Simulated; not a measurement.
# CH3F2Si: a changed input and its effect

System: CH3F2Si, charge +1.
Method of run A: RKS PBE-D4/def2-TZVPP.

The geometry comes from this level: PBE0-D4/def2-TZVP. Text and figures count atoms from 1; the logs count them from 0 in places.

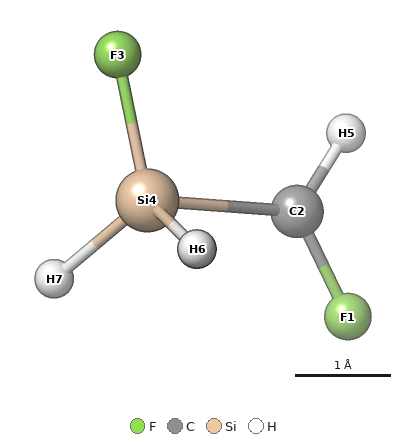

Fig. 1: The structure as given in the input (ball-and-stick view, seen at a tilt; atoms are numbered from 1 in the order of the input).

## Input, run A
```yaml
crystal:
  periodic: [false, false, false]
  atoms:
    - {symbol: F, position_ang: [-0.842710, -1.770062, 0.433808]}
    - {symbol: C, position_ang: [0.141109, -1.050018, 0.162925]}
    - {symbol: F, position_ang: [1.360499, 1.357956, -0.430207]}
    - {symbol: Si, position_ang: [-0.100292, 0.873639, -0.137350]}
    - {symbol: H, position_ang: [1.080486, -1.624745, 0.123271]}
    - {symbol: H, position_ang: [-0.644123, 1.323547, 1.158960]}
    - {symbol: H, position_ang: [-0.994959, 0.889693, -1.311406]}
basis:
  gaussian: {orbitals: def2-TZVPP}
total_charge: 1
hamiltonian: {xc: pbe, dispersion: d4}
```

Launched with:
```bash
dft run in.yaml --threads 2 --pin off --events-out ev --progress --plain --max-ram 4352MiB
```

Hardware: 2 threads of Intel Xeon, 11 GiB of memory available, shared host.

## Output (run A)
```
Functional definition: PBE
  parameter kappa = 0.804
  parameter beta = 0.06672455060314922
  exchange = pbe_x(kappa = kappa, mu = beta*pi^2/3)
  correlation = pbe_c(beta = beta)
957 factors; their error is unknown
mean field evaluation 1: about -14371.5929 eV, gradient 8.1e1 eV
mean field evaluation 2: about -14293.8018 eV, gradient 2.1e2 eV
mean field evaluation 4: about -14380.0532 eV, gradient 2.0e1 eV
mean field evaluation 8: about -14380.7597 eV, gradient 1.2e-1 eV
mean field evaluation 16: about -14380.7345 eV, gradient 2.5e-4 eV
mean field -14380.73450039 eV, -528.4822452775 hartree, gradient 4.4e-5 eV, S^2 0.000000; 0 other end points of the search recorded, 0 dependent functions left out
reference -14380.73453522 eV, -528.4822465574 hartree; 20, 20 occupied and 157, 157 virtual orbitals, 957 factors
Total energy: -14380.82089635 eV, -528.4854202702 hartree
```

The input of run B differs as follows (lines with − go, lines with + come):
```diff
-    - {symbol: F, position_ang: [-0.842710, -1.770062, 0.433808]}
-    - {symbol: C, position_ang: [0.141109, -1.050018, 0.162925]}
-    - {symbol: F, position_ang: [1.360499, 1.357956, -0.430207]}
-    - {symbol: Si, position_ang: [-0.100292, 0.873639, -0.137350]}
-    - {symbol: H, position_ang: [1.080486, -1.624745, 0.123271]}
-    - {symbol: H, position_ang: [-0.644123, 1.323547, 1.158960]}
-    - {symbol: H, position_ang: [-0.994959, 0.889693, -1.311406]}
+    - {symbol: F, position_ang: [-1.140561, -1.546647, 0.547186]}
+    - {symbol: C, position_ang: [0.152290, -1.132432, 0.449906]}
+    - {symbol: F, position_ang: [1.424613, 1.484353, 0.102982]}
+    - {symbol: Si, position_ang: [0.094656, 0.714771, 0.241579]}
+    - {symbol: H, position_ang: [0.657879, -1.593640, -0.411307]}
+    - {symbol: H, position_ang: [-1.122789, 1.539984, 0.195143]}
+    - {symbol: H, position_ang: [0.726201, -1.392931, 1.351457]}
```

How does run B compare with run A?

With the same method and basis, run B lies 24.9 kcal/mol lower.

## Output (run B)
```
Functional definition: PBE
  parameter kappa = 0.804
  parameter beta = 0.06672455060314922
  exchange = pbe_x(kappa = kappa, mu = beta*pi^2/3)
  correlation = pbe_c(beta = beta)
957 factors; their error is unknown
mean field evaluation 1: about -14366.5095 eV, gradient 9.7e1 eV
mean field evaluation 2: about -14230.6690 eV, gradient 2.5e2 eV
mean field evaluation 4: about -14381.2840 eV, gradient 1.9e1 eV
mean field evaluation 8: about -14381.8345 eV, gradient 1.5e-1 eV
mean field evaluation 16: about -14381.8082 eV, gradient 2.3e-4 eV
mean field -14381.80821789 eV, -528.5217036676 hartree, gradient 5.5e-5 eV, S^2 0.000000; 0 other end points of the search recorded, 0 dependent functions left out
reference -14381.80825044 eV, -528.5217048640 hartree; 20, 20 occupied and 157, 157 virtual orbitals, 957 factors
Total energy: -14381.89949954 eV, -528.5250582063 hartree
```

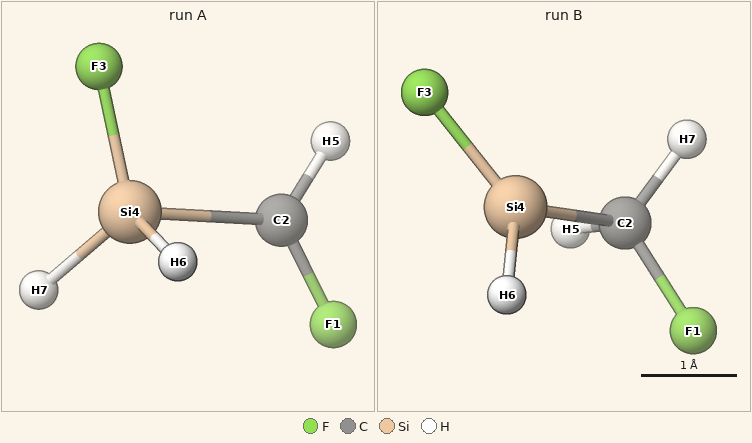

Fig. 2: The two input geometries at one scale (ball-and-stick view, seen at a tilt). The atom that moves furthest after the best rigid fit is H7 (3.32 Å). By element the largest moves are H 3.32 Å, F 0.66 Å, C 0.35 Å, Si 0.28 Å. Among the contacts that change: C2–H7 2.688 → 1.100 Å, Si4–H7 1.476 → 2.464 Å, F1–C2 1.249 → 1.361 Å, C2–Si4 1.962 → 1.860 Å.

## The two runs side by side

| quantity | run A | run B |
| --- | --- | --- |
| outcome | converged | converged |
| total energy (hartree) | −528.485420 | −528.525058 |
| basis functions | 177 | 177 |
| wall time (shared host) | 1.4 s | 1.8 s |
